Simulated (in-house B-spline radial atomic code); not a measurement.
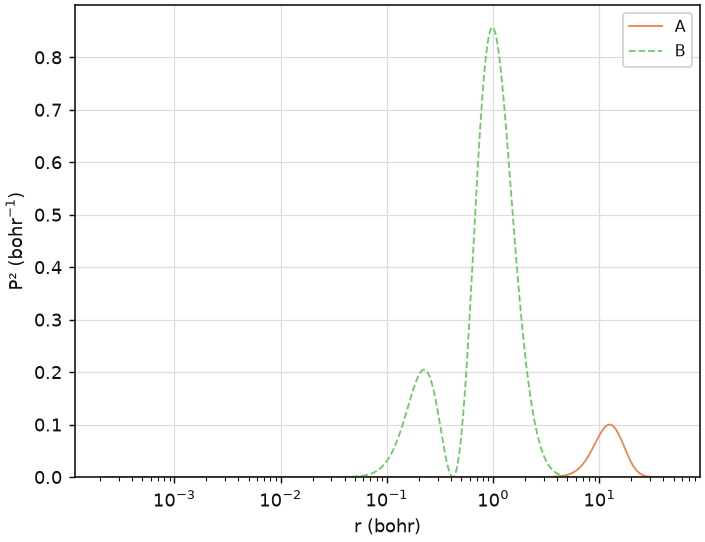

System: Pu⁺ (Z = 94, 93 electrons), configuration [Rn] 5f6 5g1 (5f5/2: 5, 5f7/2: 1, 5g7/2: 1). The calculation used an in-house B-spline radial code at this level: Dirac-Hartree-Fock, average of configuration, Fermi nucleus, basis-set limit.

The plot shows the radial probability densities P² (large components) of 5f5/2 and 5g7/2.

### Which curve belongs to which orbital?

A is 5g7/2; B is 5f5/2. 5f5/2: outer maximum at 0.983 bohr, ⟨r⟩ = 1.33 bohr, 1 node, eigenvalue −19.4 eV; 5g7/2: outer maximum at 12.5 bohr, ⟨r⟩ = 13.7 bohr, 0 nodes, eigenvalue −2.18 eV.

The run behind this took 3.3 s on one thread (processor not recorded).
